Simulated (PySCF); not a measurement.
C7H8O2RuSi (RuCp(CO)2(SiH3))

Input file:

```
{"job": {"kind": "uv", "xc": "PBE0", "basis": "def2-SVPD", "ip": false, "nstates": 10}, "charge": 0, "multiplicity": 1}
Ru     0.143094     0.367748    -0.384244
C     -0.948822     0.428724     1.580432
C      0.042512     1.465613     1.597024
C      1.316719     0.855784     1.493655
C      1.125275    -0.563477     1.412360
C     -0.273388    -0.821493     1.486982
H     -2.025422     0.568749     1.660749
H     -0.153379     2.533629     1.676739
H      2.275567     1.372103     1.480752
H      1.910390    -1.314340     1.344026
H     -0.744257    -1.803709     1.480035
C      1.475167     0.318137    -1.673790
O      2.316890     0.287779    -2.454320
C     -0.904797     1.442620    -1.472149
O     -1.564288     2.119760    -2.124358
Si    -0.833367    -1.472266    -1.559749
H     -2.247401    -1.719627    -1.113749
H     -0.086526    -2.749613    -1.294557
H     -0.886736    -1.322662    -3.051248
```

Command:

```sh
OMP_NUM_THREADS=1 python probes_run.py task.json out
```

Geometry: PBE0-D3(BJ)/def2-SVP; core potentials replace the inner electrons of Ru.

These are results of PBE0/def2-SVPD, SCF density, gas phase, scalar-relativistic core potentials on the heavy atoms (PySCF), not measurements.

**What will maps of the electron density and electron localisation function show?**

C–C (1.42 Å): the density is about 2 e/Å³ at the midpoint; the ELF peaks at about 0.95 between the atoms: a covalent bond.
C–H (1.09 Å): ρ at the midpoint is about 2 e/Å³; the ELF climbs to about 1 towards the hydrogen, as it does in any bond to H; a covalent bond by its length.

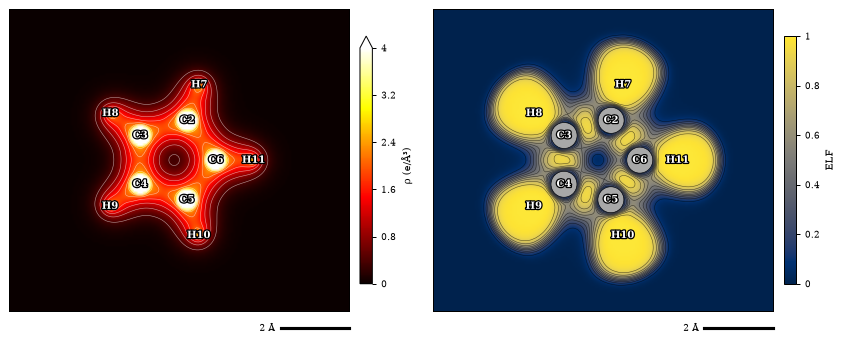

Computed electron density and electron localisation function on the plane of atoms C5, C6 and H11, in this order. Grey discs cover the atomic cores in the ELF map. 

Run time: the TDDFT PBE0/def2-SVPD run behind this (19 atoms in its input) needed 2.5 min on one thread of Arm Neoverse V2, with a peak memory of 1.5 GiB. The host was shared, so the time is rough.
